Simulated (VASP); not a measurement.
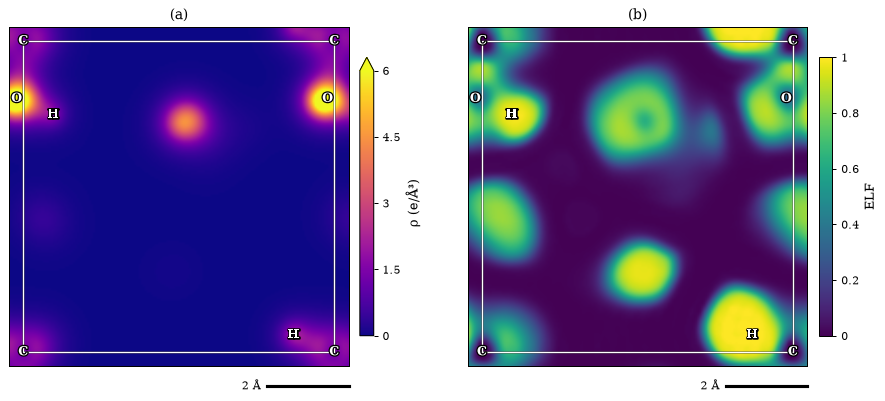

Figure 1: H4CO (amorphous cell). (a) valence pseudo-density; (b) electron localisation function on the (001) plane of the calculation cell.

Not relaxed (largest force 0.7 eV/Å).

Theory: VASP Kohn-Sham DFT of a periodic cell, PBE with D3(BJ), VASP PAW PBE potentials, recommended in VASP 6.6.1.

In a PAW calculation such maps are meaningful between the atoms, not at the nuclei.

> Interpret the plot.

- The section cuts through C, O and H sites.
- Atoms just off the plane (C, 0.9 Å away and O, 0.4 Å away) can leave unmarked features too.
- O–H (0.97 Å): the density is about 3.7 e/Å³ at the midpoint; the ELF climbs to about 1 towards the hydrogen, as it does in any bond to H (an ordinary covalent bond to hydrogen).
- C–H (1.09 Å): ρ is about 2 e/Å³ halfway; the ELF climbs to about 1 towards the hydrogen: a covalent bond by its length.
- C–O (1.42 Å): ρ is about 2 e/Å³ halfway; the ELF peaks at about 0.90 between the atoms (a polar covalent bond).
- The density dies away to nearly zero in the voids.
- The ELF also peaks beside O, away from the bonds: lone-pair regions.

Time and hardware: the PBE+D3(BJ) single point behind this (36 atoms in its input) needed 76 s on one MPI rank of Intel Xeon Platinum 8488C (Sapphire Rapids). The command was `mpirun -np 1 vasp_gam > vasp.out`. The host was shared, so the time is rough.
